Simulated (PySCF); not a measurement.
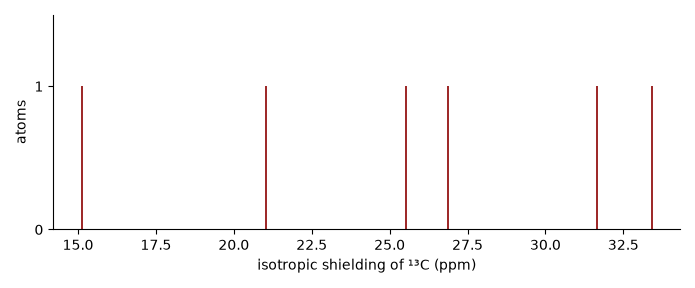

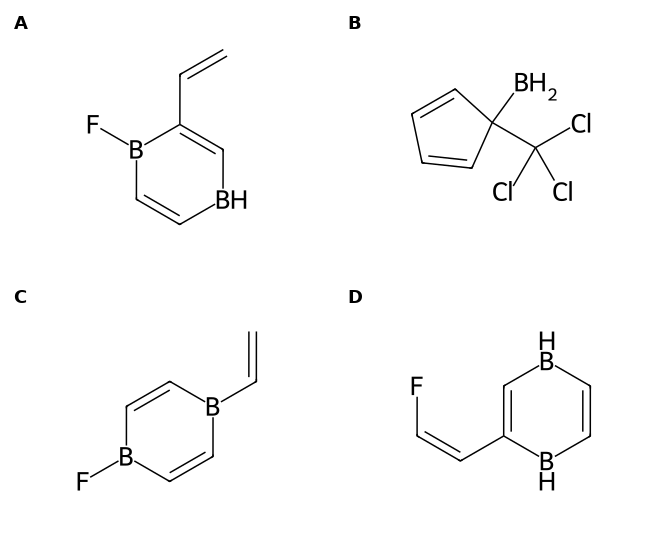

The sticks are computed shieldings of one of the molecules, for one fixed geometry (GFN2-xTB) with near-equal lines merged to their mean. Low shielding means a high chemical shift. Method: GIAO PBE0/pcSseg-1 NMR shielding, non-relativistic, gas phase (PySCF 2.14.0).

Which molecule gives this pattern?

Answer. C, `C=CB1C=CB(F)C=C1`. Its 6 C atoms give lines at 15.1, 21.0, 25.5, 26.9, 31.6, 33.4 ppm.

The geometry is semi-empirical. Around B such bond lengths and angles can be off by a tenth of an ångström or more and by several degrees, and values that hang on the shape move with them.

Time and hardware: 4 timed runs behind this (PBE0/pcSseg-1 NMR shielding; inputs of 16 atoms) took 52 s to 2.1 min of wall time each, on one thread of AMD EPYC. The hosts were shared with other jobs, which can slow a run.
